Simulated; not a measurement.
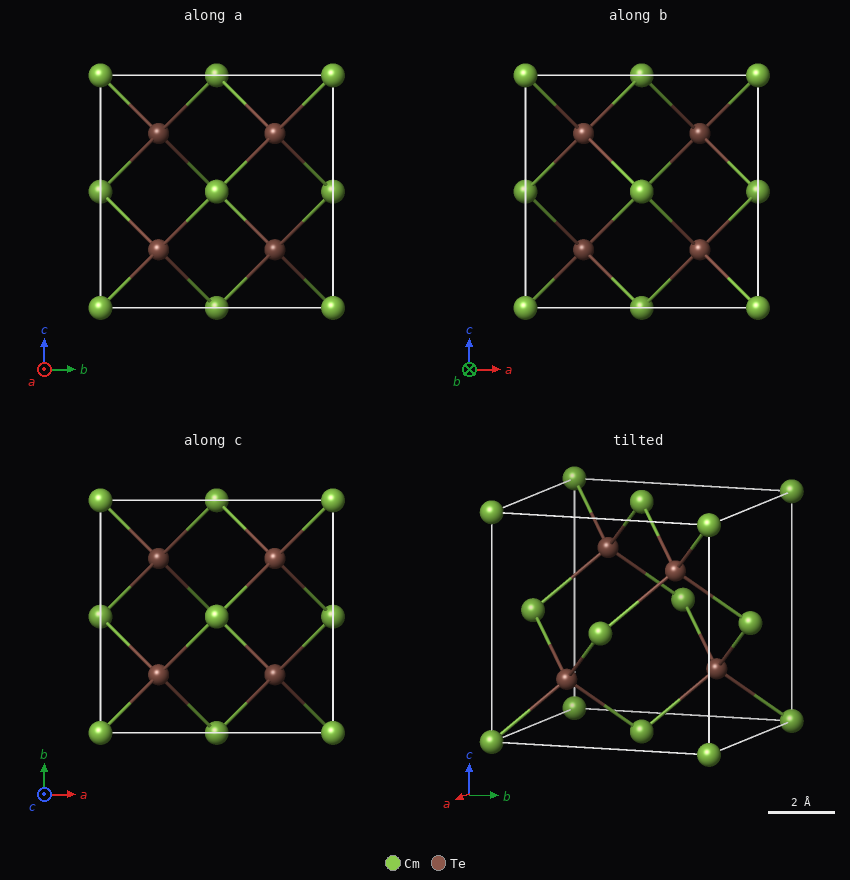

We look at a ball-and-stick model of the crystal along the a axis, along the b axis, along the c axis and slightly off an axis. The edges of the conventional unit cell are marked.

Lattice parameters: a = 7.0924 Å, b = 7.0924 Å, c = 7.0924 Å, α = 90.000°, β = 90.000°, γ = 90.000°.

Write down what is shown as a CIF in P1 with every atom of the cell.

```cif
data_structure
_symmetry_space_group_name_H-M 'P 1'
_symmetry_Int_Tables_number 1
_cell_length_a 7.0924
_cell_length_b 7.0924
_cell_length_c 7.0924
_cell_angle_alpha 90.000
_cell_angle_beta 90.000
_cell_angle_gamma 90.000
_cell_volume 356.77
loop_
_atom_site_label
_atom_site_type_symbol
_atom_site_fract_x
_atom_site_fract_y
_atom_site_fract_z
_atom_site_occupancy
Cm1 Cm 0.0000 0.0000 0.0000 1
Te1 Te 0.2500 0.2500 0.7500 1
Cm2 Cm 0.0000 0.5000 0.5000 1
Te2 Te 0.2500 0.7500 0.2500 1
Cm3 Cm 0.5000 0.0000 0.5000 1
Te3 Te 0.7500 0.2500 0.2500 1
Cm4 Cm 0.5000 0.5000 0.0000 1
Te4 Te 0.7500 0.7500 0.7500 1
```

It goes back to a structure type filled with these elements by a generator (whether the compound takes this form wasn't checked). Earlier steps of the study may have refined or changed the cell and positions. It was run through an electronic-structure code as a DFT input.

The PBE single point behind this (2 atoms in its input) took 21 s (wall time) on 2 threads (processor not recorded). The program was a development build.
